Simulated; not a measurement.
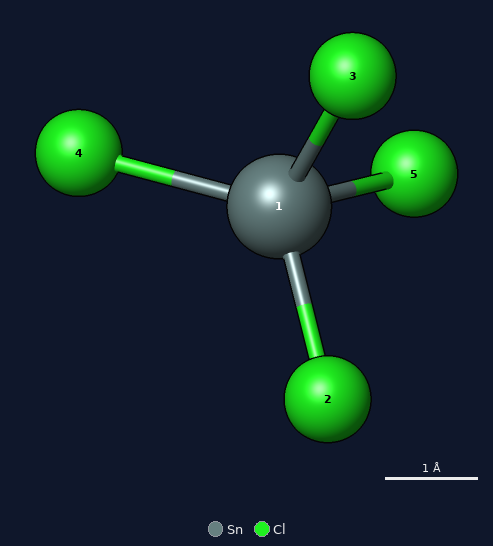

*The input geometry (ball-and-stick view, seen at a tilt; atoms are numbered from 1 in the order of the input). Sticks mark near contacts.*

Bond lengths as drawn: Cl–Sn 2.27 to 2.41 Å.

Run report: SnCl₄, molecular dynamics (part 1 of 3)

SnCl₄, computed with RKS B3LYP-D4/def2-SVP.

It belongs to a series of runs on one base structure; here: dynamics from the last frame of an earlier run. Figures and captions count atoms from 1; the log counts them from 0 in places.

### Input file
```yaml
crystal:
  periodic: [false, false, false]
  atoms:
    - { symbol: Sn, position_ang: [-0.015947, 0.087209, 0.032991] }
    - { symbol: Cl, position_ang: [0.049627, -0.190303, 2.290017] }
    - { symbol: Cl, position_ang: [2.221401, -0.100071, -0.707529] }
    - { symbol: Cl, position_ang: [-1.221526, 1.893018, -1.004869] }
    - { symbol: Cl, position_ang: [-0.992428, -1.894678, -0.684308] }
basis:
  gaussian: { orbitals: def2-SVP }
hamiltonian:
  xc: b3lyp
  dispersion: d4
md:
  timestep: 1.0
  n_steps: 250
  ensemble: nve_milne
  temperature: 1000.0
  initial_velocities: maxwell_boltzmann
  seed: 117031
```

Launch command:
```bash
dft run input.yaml --threads 2 --pin off --max-ram 3072MiB --backend cpu --events-out ev --progress --plain --runs-dir out
```

### Output
```
Engine: dft, aarch64-unknown-linux-gnu
Functional definition: B3LYP
  parameter a0 = 0.2
  parameter ax = 0.72
  parameter ac = 0.81
  exchange = (1 - a0 - ax)*slater_x + ax*b88_x + a0*exact_x
  correlation = (1 - ac)*vwn_rpa_c + ac*lyp_c
1041 factors; integrals over basis functions are off by at most 2.7e-4 eV
mean field evaluation 1: about -55912.2508 eV, gradient 2.5e1 eV
mean field evaluation 2: about -55909.9767 eV, gradient 3.9e1 eV
mean field evaluation 4: about -55914.0450 eV, gradient 5.7e-1 eV
mean field evaluation 8: about -55914.0496 eV, gradient 9.4e-3 eV
mean field -55914.04963034 eV, -2054.8034240110 hartree, gradient 2.5e-5 eV, S^2 0.000000; 0 other end points of the search recorded, 0 dependent functions left out
the calculation of the forces begins
reference -55914.04987961 eV, -2054.8034331713 hartree; 45, 45 occupied and 53, 53 virtual orbitals, 1041 factors
md step     0: t =     0.00 fs  T =  1000.0 K  F+E_penalty+E_count = -55914.45060365 eV  E_kin = 0.387780 eV  conserved = -55914.06282365 eV  (24 SCF iters)
these checks for a lower state are left out or cut short: starts, cluster_reference, orbital_swaps, neighbouring_geometries, increment
1041 factors; integrals over basis functions are off by at most 2.7e-4 eV
mean field evaluation 16: about -55914.0496 eV, gradient 8.5e-4 eV
mean field -55914.05329575 eV, -2054.8035587122 hartree, gradient 2.0e-5 eV, S^2 0.000000; 0 other end points of the search recorded, 0 dependent functions left out
the calculation of the forces begins
reference -55914.05354518 eV, -2054.8035678785 hartree; 45, 45 occupied and 53, 53 virtual orbitals, 1041 factors
md step     1: t =     1.00 fs  T =  1008.0 K  F+E_penalty+E_count = -55914.45371489 eV  E_kin = 0.390886 eV  conserved = -55914.06282886 eV  (29 SCF iters)
[... from here on the SCF iterations and repeated set-up lines of each step are left out, up to the last step ...]
md step     2: t =     2.00 fs  T =  1014.5 K  F+E_penalty+E_count = -55914.45624081 eV  E_kin = 0.393413 eV  conserved = -55914.06282772 eV  (29 SCF iters)
md step     3: t =     3.00 fs  T =  1019.3 K  F+E_penalty+E_count = -55914.45810780 eV  E_kin = 0.395280 eV  conserved = -55914.06282822 eV  (28 SCF iters)
md step     4: t =     4.00 fs  T =  1022.3 K  F+E_penalty+E_count = -55914.45925147 eV  E_kin = 0.396424 eV  conserved = -55914.06282774 eV  (28 SCF iters)
md step     5: t =     5.00 fs  T =  1023.2 K  F+E_penalty+E_count = -55914.45962298 eV  E_kin = 0.396795 eV  conserved = -55914.06282767 eV  (29 SCF iters)
md step     6: t =     6.00 fs  T =  1022.1 K  F+E_penalty+E_count = -55914.45919114 eV  E_kin = 0.396363 eV  conserved = -55914.06282833 eV  (28 SCF iters)
md step     7: t =     7.00 fs  T =  1018.9 K  F+E_penalty+E_count = -55914.45794316 eV  E_kin = 0.395116 eV  conserved = -55914.06282754 eV  (28 SCF iters)
md step     8: t =     8.00 fs  T =  1013.6 K  F+E_penalty+E_count = -55914.45588605 eV  E_kin = 0.393059 eV  conserved = -55914.06282751 eV  (29 SCF iters)
md step     9: t =     9.00 fs  T =  1006.3 K  F+E_penalty+E_count = -55914.45304456 eV  E_kin = 0.390216 eV  conserved = -55914.06282822 eV  (28 SCF iters)
md step    10: t =    10.00 fs  T =   997.0 K  F+E_penalty+E_count = -55914.44946165 eV  E_kin = 0.386634 eV  conserved = -55914.06282760 eV  (29 SCF iters)
md step    11: t =    11.00 fs  T =   986.0 K  F+E_penalty+E_count = -55914.44519661 eV  E_kin = 0.382369 eV  conserved = -55914.06282744 eV  (28 SCF iters)
md step    12: t =    12.00 fs  T =   973.5 K  F+E_penalty+E_count = -55914.44032362 eV  E_kin = 0.377495 eV  conserved = -55914.06282817 eV  (28 SCF iters)
md step    13: t =    13.00 fs  T =   959.6 K  F+E_penalty+E_count = -55914.43492929 eV  E_kin = 0.372102 eV  conserved = -55914.06282756 eV  (28 SCF iters)
md step    14: t =    14.00 fs  T =   944.6 K  F+E_penalty+E_count = -55914.42911069 eV  E_kin = 0.366283 eV  conserved = -55914.06282750 eV  (29 SCF iters)
md step    15: t =    15.00 fs  T =   928.7 K  F+E_penalty+E_count = -55914.42297286 eV  E_kin = 0.360145 eV  conserved = -55914.06282822 eV  (28 SCF iters)
md step    16: t =    16.00 fs  T =   912.4 K  F+E_penalty+E_count = -55914.41662628 eV  E_kin = 0.353799 eV  conserved = -55914.06282770 eV  (29 SCF iters)
md step    17: t =    17.00 fs  T =   895.8 K  F+E_penalty+E_count = -55914.41018406 eV  E_kin = 0.347356 eV  conserved = -55914.06282771 eV  (25 SCF iters)
md step    18: t =    18.00 fs  T =   879.2 K  F+E_penalty+E_count = -55914.40375962 eV  E_kin = 0.340931 eV  conserved = -55914.06282836 eV  (29 SCF iters)
md step    19: t =    19.00 fs  T =   863.0 K  F+E_penalty+E_count = -55914.39746420 eV  E_kin = 0.334636 eV  conserved = -55914.06282779 eV  (29 SCF iters)
md step    20: t =    20.00 fs  T =   847.3 K  F+E_penalty+E_count = -55914.39140457 eV  E_kin = 0.328577 eV  conserved = -55914.06282793 eV  (29 SCF iters)
md step    21: t =    21.00 fs  T =   832.6 K  F+E_penalty+E_count = -55914.38568025 eV  E_kin = 0.322852 eV  conserved = -55914.06282853 eV  (29 SCF iters)
md step    22: t =    22.00 fs  T =   818.9 K  F+E_penalty+E_count = -55914.38038251 eV  E_kin = 0.317554 eV  conserved = -55914.06282801 eV  (29 SCF iters)
md step    23: t =    23.00 fs  T =   806.6 K  F+E_penalty+E_count = -55914.37559210 eV  E_kin = 0.312764 eV  conserved = -55914.06282798 eV  (29 SCF iters)
md step    24: t =    24.00 fs  T =   795.7 K  F+E_penalty+E_count = -55914.37137792 eV  E_kin = 0.308549 eV  conserved = -55914.06282849 eV  (23 SCF iters)
md step    25: t =    25.00 fs  T =   786.4 K  F+E_penalty+E_count = -55914.36779555 eV  E_kin = 0.304967 eV  conserved = -55914.06282805 eV  (23 SCF iters)
md step    26: t =    26.00 fs  T =   778.9 K  F+E_penalty+E_count = -55914.36488664 eV  E_kin = 0.302059 eV  conserved = -55914.06282803 eV  (23 SCF iters)
md step    27: t =    27.00 fs  T =   773.2 K  F+E_penalty+E_count = -55914.36267806 eV  E_kin = 0.299850 eV  conserved = -55914.06282839 eV  (22 SCF iters)
md step    28: t =    28.00 fs  T =   769.4 K  F+E_penalty+E_count = -55914.36118147 eV  E_kin = 0.298353 eV  conserved = -55914.06282803 eV  (23 SCF iters)
md step    29: t =    29.00 fs  T =   767.4 K  F+E_penalty+E_count = -55914.36039331 eV  E_kin = 0.297565 eV  conserved = -55914.06282802 eV  (23 SCF iters)
md step    30: t =    30.00 fs  T =   767.1 K  F+E_penalty+E_count = -55914.36029500 eV  E_kin = 0.297467 eV  conserved = -55914.06282828 eV  (23 SCF iters)
md step    31: t =    31.00 fs  T =   768.5 K  F+E_penalty+E_count = -55914.36085324 eV  E_kin = 0.298025 eV  conserved = -55914.06282802 eV  (29 SCF iters)
md step    32: t =    32.00 fs  T =   771.6 K  F+E_penalty+E_count = -55914.36202095 eV  E_kin = 0.299193 eV  conserved = -55914.06282793 eV  (29 SCF iters)
md step    33: t =    33.00 fs  T =   776.0 K  F+E_penalty+E_count = -55914.36373858 eV  E_kin = 0.300911 eV  conserved = -55914.06282806 eV  (29 SCF iters)
md step    34: t =    34.00 fs  T =   781.6 K  F+E_penalty+E_count = -55914.36593467 eV  E_kin = 0.303107 eV  conserved = -55914.06282791 eV  (29 SCF iters)
md step    35: t =    35.00 fs  T =   788.3 K  F+E_penalty+E_count = -55914.36852798 eV  E_kin = 0.305700 eV  conserved = -55914.06282795 eV  (28 SCF iters)
md step    36: t =    36.00 fs  T =   795.8 K  F+E_penalty+E_count = -55914.37142892 eV  E_kin = 0.308601 eV  conserved = -55914.06282788 eV  (24 SCF iters)
md step    37: t =    37.00 fs  T =   803.8 K  F+E_penalty+E_count = -55914.37454164 eV  E_kin = 0.311714 eV  conserved = -55914.06282785 eV  (28 SCF iters)
md step    38: t =    38.00 fs  T =   812.2 K  F+E_penalty+E_count = -55914.37776597 eV  E_kin = 0.314938 eV  conserved = -55914.06282797 eV  (28 SCF iters)
md step    39: t =    39.00 fs  T =   820.5 K  F+E_penalty+E_count = -55914.38099940 eV  E_kin = 0.318172 eV  conserved = -55914.06282778 eV  (29 SCF iters)
md step    40: t =    40.00 fs  T =   828.6 K  F+E_penalty+E_count = -55914.38413980 eV  E_kin = 0.321312 eV  conserved = -55914.06282789 eV  (29 SCF iters)
md step    41: t =    41.00 fs  T =   836.2 K  F+E_penalty+E_count = -55914.38708740 eV  E_kin = 0.324259 eV  conserved = -55914.06282791 eV  (28 SCF iters)
md step    42: t =    42.00 fs  T =   843.1 K  F+E_penalty+E_count = -55914.38974724 eV  E_kin = 0.326920 eV  conserved = -55914.06282765 eV  (28 SCF iters)
md step    43: t =    43.00 fs  T =   848.9 K  F+E_penalty+E_count = -55914.39203138 eV  E_kin = 0.329203 eV  conserved = -55914.06282816 eV  (28 SCF iters)
md step    44: t =    44.00 fs  T =   853.7 K  F+E_penalty+E_count = -55914.39386015 eV  E_kin = 0.331032 eV  conserved = -55914.06282819 eV  (28 SCF iters)
md step    45: t =    45.00 fs  T =   857.0 K  F+E_penalty+E_count = -55914.39516550 eV  E_kin = 0.332338 eV  conserved = -55914.06282776 eV  (28 SCF iters)
md step    46: t =    46.00 fs  T =   858.9 K  F+E_penalty+E_count = -55914.39589140 eV  E_kin = 0.333063 eV  conserved = -55914.06282808 eV  (28 SCF iters)
md step    47: t =    47.00 fs  T =   859.2 K  F+E_penalty+E_count = -55914.39599544 eV  E_kin = 0.333167 eV  conserved = -55914.06282812 eV  (28 SCF iters)
md step    48: t =    48.00 fs  T =   857.8 K  F+E_penalty+E_count = -55914.39544958 eV  E_kin = 0.332622 eV  conserved = -55914.06282761 eV  (28 SCF iters)
md step    49: t =    49.00 fs  T =   854.6 K  F+E_penalty+E_count = -55914.39424037 eV  E_kin = 0.331412 eV  conserved = -55914.06282809 eV  (28 SCF iters)
md step    50: t =    50.00 fs  T =   849.8 K  F+E_penalty+E_count = -55914.39236901 eV  E_kin = 0.329541 eV  conserved = -55914.06282805 eV  (28 SCF iters)
md step    51: t =    51.00 fs  T =   843.3 K  F+E_penalty+E_count = -55914.38985096 eV  E_kin = 0.327024 eV  conserved = -55914.06282738 eV  (28 SCF iters)
md step    52: t =    52.00 fs  T =   835.2 K  F+E_penalty+E_count = -55914.38671447 eV  E_kin = 0.323886 eV  conserved = -55914.06282798 eV  (28 SCF iters)
md step    53: t =    53.00 fs  T =   825.7 K  F+E_penalty+E_count = -55914.38299907 eV  E_kin = 0.320171 eV  conserved = -55914.06282791 eV  (28 SCF iters)
md step    54: t =    54.00 fs  T =   814.7 K  F+E_penalty+E_count = -55914.37875437 eV  E_kin = 0.315927 eV  conserved = -55914.06282725 eV  (25 SCF iters)
md step    55: t =    55.00 fs  T =   802.5 K  F+E_penalty+E_count = -55914.37403694 eV  E_kin = 0.311209 eV  conserved = -55914.06282792 eV  (28 SCF iters)
md step    56: t =    56.00 fs  T =   789.3 K  F+E_penalty+E_count = -55914.36890867 eV  E_kin = 0.306081 eV  conserved = -55914.06282793 eV  (28 SCF iters)
md step    57: t =    57.00 fs  T =   775.2 K  F+E_penalty+E_count = -55914.36343456 eV  E_kin = 0.300607 eV  conserved = -55914.06282720 eV  (29 SCF iters)
md step    58: t =    58.00 fs  T =   760.4 K  F+E_penalty+E_count = -55914.35768005 eV  E_kin = 0.294852 eV  conserved = -55914.06282795 eV  (29 SCF iters)
md step    59: t =    59.00 fs  T =   745.0 K  F+E_penalty+E_count = -55914.35170954 eV  E_kin = 0.288882 eV  conserved = -55914.06282803 eV  (28 SCF iters)
md step    60: t =    60.00 fs  T =   729.2 K  F+E_penalty+E_count = -55914.34558490 eV  E_kin = 0.282758 eV  conserved = -55914.06282726 eV  (29 SCF iters)
md step    61: t =    61.00 fs  T =   713.1 K  F+E_penalty+E_count = -55914.33936459 eV  E_kin = 0.276537 eV  conserved = -55914.06282799 eV  (28 SCF iters)
md step    62: t =    62.00 fs  T =   697.0 K  F+E_penalty+E_count = -55914.33310389 eV  E_kin = 0.270276 eV  conserved = -55914.06282806 eV  (28 SCF iters)
md step    63: t =    63.00 fs  T =   680.9 K  F+E_penalty+E_count = -55914.32685511 eV  E_kin = 0.264028 eV  conserved = -55914.06282726 eV  (29 SCF iters)
md step    64: t =    64.00 fs  T =   664.9 K  F+E_penalty+E_count = -55914.32066925 eV  E_kin = 0.257841 eV  conserved = -55914.06282803 eV  (27 SCF iters)
md step    65: t =    65.00 fs  T =   649.3 K  F+E_penalty+E_count = -55914.31459745 eV  E_kin = 0.251769 eV  conserved = -55914.06282808 eV  (27 SCF iters)
md step    66: t =    66.00 fs  T =   634.0 K  F+E_penalty+E_count = -55914.30869292 eV  E_kin = 0.245866 eV  conserved = -55914.06282732 eV  (27 SCF iters)
md step    67: t =    67.00 fs  T =   619.4 K  F+E_penalty+E_count = -55914.30301262 eV  E_kin = 0.240185 eV  conserved = -55914.06282806 eV  (27 SCF iters)
md step    68: t =    68.00 fs  T =   605.5 K  F+E_penalty+E_count = -55914.29761839 eV  E_kin = 0.234790 eV  conserved = -55914.06282801 eV  (27 SCF iters)
md step    69: t =    69.00 fs  T =   592.5 K  F+E_penalty+E_count = -55914.29257776 eV  E_kin = 0.229750 eV  conserved = -55914.06282732 eV  (28 SCF iters)
md step    70: t =    70.00 fs  T =   580.6 K  F+E_penalty+E_count = -55914.28796339 eV  E_kin = 0.225135 eV  conserved = -55914.06282797 eV  (28 SCF iters)
md step    71: t =    71.00 fs  T =   570.0 K  F+E_penalty+E_count = -55914.28385186 eV  E_kin = 0.221024 eV  conserved = -55914.06282797 eV  (28 SCF iters)
md step    72: t =    72.00 fs  T =   560.9 K  F+E_penalty+E_count = -55914.28032122 eV  E_kin = 0.217494 eV  conserved = -55914.06282715 eV  (24 SCF iters)
md step    73: t =    73.00 fs  T =   553.5 K  F+E_penalty+E_count = -55914.27744872 eV  E_kin = 0.214621 eV  conserved = -55914.06282771 eV  (28 SCF iters)
md step    74: t =    74.00 fs  T =   547.9 K  F+E_penalty+E_count = -55914.27530499 eV  E_kin = 0.212477 eV  conserved = -55914.06282769 eV  (28 SCF iters)
md step    75: t =    75.00 fs  T =   544.4 K  F+E_penalty+E_count = -55914.27395001 eV  E_kin = 0.211123 eV  conserved = -55914.06282700 eV  (28 SCF iters)
md step    76: t =    76.00 fs  T =   543.1 K  F+E_penalty+E_count = -55914.27342898 eV  E_kin = 0.210602 eV  conserved = -55914.06282739 eV  (28 SCF iters)
md step    77: t =    77.00 fs  T =   544.0 K  F+E_penalty+E_count = -55914.27376569 eV  E_kin = 0.210938 eV  conserved = -55914.06282736 eV  (28 SCF iters)
md step    78: t =    78.00 fs  T =   547.0 K  F+E_penalty+E_count = -55914.27495941 eV  E_kin = 0.212132 eV  conserved = -55914.06282707 eV  (28 SCF iters)
md step    79: t =    79.00 fs  T =   552.3 K  F+E_penalty+E_count = -55914.27698179 eV  E_kin = 0.214154 eV  conserved = -55914.06282731 eV  (28 SCF iters)
md step    80: t =    80.00 fs  T =   559.5 K  F+E_penalty+E_count = -55914.27977497 eV  E_kin = 0.216948 eV  conserved = -55914.06282731 eV  (28 SCF iters)
md step    81: t =    81.00 fs  T =   568.4 K  F+E_penalty+E_count = -55914.28325172 eV  E_kin = 0.220425 eV  conserved = -55914.06282716 eV  (29 SCF iters)
md step    82: t =    82.00 fs  T =   578.9 K  F+E_penalty+E_count = -55914.28729793 eV  E_kin = 0.224471 eV  conserved = -55914.06282721 eV  (28 SCF iters)
md step    83: t =    83.00 fs  T =   590.4 K  F+E_penalty+E_count = -55914.29177572 eV  E_kin = 0.228948 eV  conserved = -55914.06282731 eV  (28 SCF iters)
md step    84: t =    84.00 fs  T =   602.7 K  F+E_penalty+E_count = -55914.29652850 eV  E_kin = 0.233701 eV  conserved = -55914.06282755 eV  (28 SCF iters)
md step    85: t =    85.00 fs  T =   615.2 K  F+E_penalty+E_count = -55914.30138768 eV  E_kin = 0.238560 eV  conserved = -55914.06282742 eV  (29 SCF iters)
md step    86: t =    86.00 fs  T =   627.6 K  F+E_penalty+E_count = -55914.30617988 eV  E_kin = 0.243353 eV  conserved = -55914.06282731 eV  (28 SCF iters)
md step    87: t =    87.00 fs  T =   639.3 K  F+E_penalty+E_count = -55914.31073435 eV  E_kin = 0.247907 eV  conserved = -55914.06282773 eV  (28 SCF iters)
md step    88: t =    88.00 fs  T =   650.0 K  F+E_penalty+E_count = -55914.31488934 eV  E_kin = 0.252062 eV  conserved = -55914.06282745 eV  (28 SCF iters)
md step    89: t =    89.00 fs  T =   659.3 K  F+E_penalty+E_count = -55914.31850001 eV  E_kin = 0.255673 eV  conserved = -55914.06282742 eV  (29 SCF iters)
md step    90: t =    90.00 fs  T =   666.9 K  F+E_penalty+E_count = -55914.32144334 eV  E_kin = 0.258616 eV  conserved = -55914.06282778 eV  (25 SCF iters)
md step    91: t =    91.00 fs  T =   672.5 K  F+E_penalty+E_count = -55914.32362300 eV  E_kin = 0.260796 eV  conserved = -55914.06282738 eV  (29 SCF iters)
md step    92: t =    92.00 fs  T =   676.0 K  F+E_penalty+E_count = -55914.32497230 eV  E_kin = 0.262145 eV  conserved = -55914.06282734 eV  (27 SCF iters)
md step    93: t =    93.00 fs  T =   677.3 K  F+E_penalty+E_count = -55914.32545606 eV  E_kin = 0.262628 eV  conserved = -55914.06282784 eV  (27 SCF iters)
md step    94: t =    94.00 fs  T =   676.3 K  F+E_penalty+E_count = -55914.32507095 eV  E_kin = 0.262244 eV  conserved = -55914.06282743 eV  (27 SCF iters)
md step    95: t =    95.00 fs  T =   673.1 K  F+E_penalty+E_count = -55914.32384422 eV  E_kin = 0.261017 eV  conserved = -55914.06282742 eV  (27 SCF iters)
md step    96: t =    96.00 fs  T =   667.9 K  F+E_penalty+E_count = -55914.32183210 eV  E_kin = 0.259004 eV  conserved = -55914.06282798 eV  (27 SCF iters)
md step    97: t =    97.00 fs  T =   660.9 K  F+E_penalty+E_count = -55914.31911655 eV  E_kin = 0.256289 eV  conserved = -55914.06282750 eV  (28 SCF iters)
md step    98: t =    98.00 fs  T =   652.4 K  F+E_penalty+E_count = -55914.31580136 eV  E_kin = 0.252974 eV  conserved = -55914.06282749 eV  (28 SCF iters)
md step    99: t =    99.00 fs  T =   642.6 K  F+E_penalty+E_count = -55914.31200831 eV  E_kin = 0.249180 eV  conserved = -55914.06282807 eV  (28 SCF iters)
md step   100: t =   100.00 fs  T =   631.9 K  F+E_penalty+E_count = -55914.30787241 eV  E_kin = 0.245045 eV  conserved = -55914.06282750 eV  (28 SCF iters)
md step   101: t =   101.00 fs  T =   620.7 K  F+E_penalty+E_count = -55914.30353730 eV  E_kin = 0.240710 eV  conserved = -55914.06282750 eV  (29 SCF iters)
md step   102: t =   102.00 fs  T =   609.4 K  F+E_penalty+E_count = -55914.29915083 eV  E_kin = 0.236323 eV  conserved = -55914.06282824 eV  (28 SCF iters)
md step   103: t =   103.00 fs  T =   598.4 K  F+E_penalty+E_count = -55914.29485991 eV  E_kin = 0.232032 eV  conserved = -55914.06282767 eV  (28 SCF iters)
md step   104: t =   104.00 fs  T =   587.9 K  F+E_penalty+E_count = -55914.29080752 eV  E_kin = 0.227980 eV  conserved = -55914.06282768 eV  (28 SCF iters)
md step   105: t =   105.00 fs  T =   578.4 K  F+E_penalty+E_count = -55914.28712836 eV  E_kin = 0.224300 eV  conserved = -55914.06282830 eV  (28 SCF iters)
md step   106: t =   106.00 fs  T =   570.2 K  F+E_penalty+E_count = -55914.28394551 eV  E_kin = 0.221118 eV  conserved = -55914.06282778 eV  (28 SCF iters)
```

Time and hardware: the B3LYP-D4/def2-SVP dynamics run behind this (5 atoms in its input) needed 13 min on 2 threads of Arm Neoverse V1, with a peak memory of 0.25 GiB. The host was shared, so the time is rough. The program was a development build.
